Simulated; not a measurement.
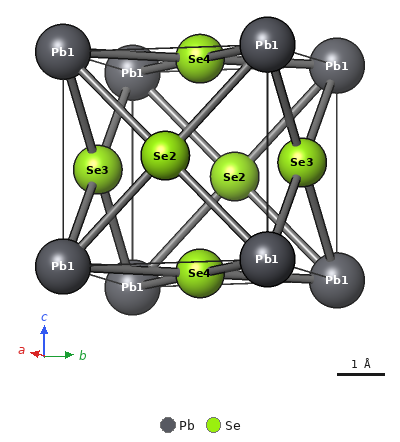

**Figure 1.** The structure (ball-and-stick view of the cell of the calculation, seen at an oblique angle; atoms are numbered from 1 in the order of the input).

**Single-point calculation of PbSe3**

- system: PbSe3 (Pm-3m, 4 atoms in the cell)
- method: DFT, PBE, plane waves, PAW

The structure was made by swapping elements on the sites of another compound; it need not be a known phase.

Input file
```yaml
crystal:
  lattice:
    - [4.5942460906, 0.0, 0.0]
    - [0.0, 4.5942460906, 0.0]
    - [0.0, 0.0, 4.5942460906]
  atoms:
    - { symbol: Pb, position: [0.0, 0.0, 0.0] }
    - { symbol: Se, position: [0.0, 0.5, 0.5] }
    - { symbol: Se, position: [0.5, 0.0, 0.5] }
    - { symbol: Se, position: [0.5, 0.5, 0.0] }
basis:
  ecutwfc: 420
kpoints:
  mp_grid: { grid: [10, 10, 10] }
hamiltonian:
  xc: pbe
scf:
  occupations: { method: fermi_dirac, width: 0.3 }
  n_extra_bands: 0
  max_iter: 75
output:
  forces: true
  eigenvalues: true
  stress: true
```

Run on 1 thread of Arm Neoverse V2, 112 GiB of memory available, shared host.

Command:
```bash
dft run input.yaml --threads 1 --pin off --max-ram 2560MiB --backend cpu --events-out ev --progress --plain --runs-dir out
```

The program's output
```
Error: inconsistent input (scf.n_extra_bands, scf.occupations.method): n_bands = 31 leaves no empty band above the 31 bands per channel that the deck's 62 electrons occupy, and the occupations search for the Fermi level (a smearing at a finite width, or tetrahedra): a level found among occupied bands alone can fill a metal as an insulator; raise scf.n_extra_bands until at least 32 bands are solved (omitted, it auto-derives to 41) (see scf.n_extra_bands in the input reference)
```

Outcome

| quantity | value |
| --- | --- |
| outcome | refused by the program |
| space group (tolerance 0.01 Å) | Pm-3m (221) |

Diagnosis

This input holds a deliberate fault: too few bands (`scf.n_extra_bands` and `scf.occupations`). Smearing needs empty bands above the Fermi level. The program refused the input: “inconsistent input (scf.n_extra_bands, scf.occupations.method): n_bands = 31 leaves no empty band above the 31 bands per channel that the deck's 62 electrons occupy, and the occupations search for the Fermi level (a smearing at a finite width, or tetrahedra): a level found among occupied bands alone can fill a metal as an insulator …”

Cost: the run behind this (4 atoms in its input) lasted 0.07 s of wall time on one thread of Arm Neoverse V2. The machine was shared, so the time is rough. The program was a development build.
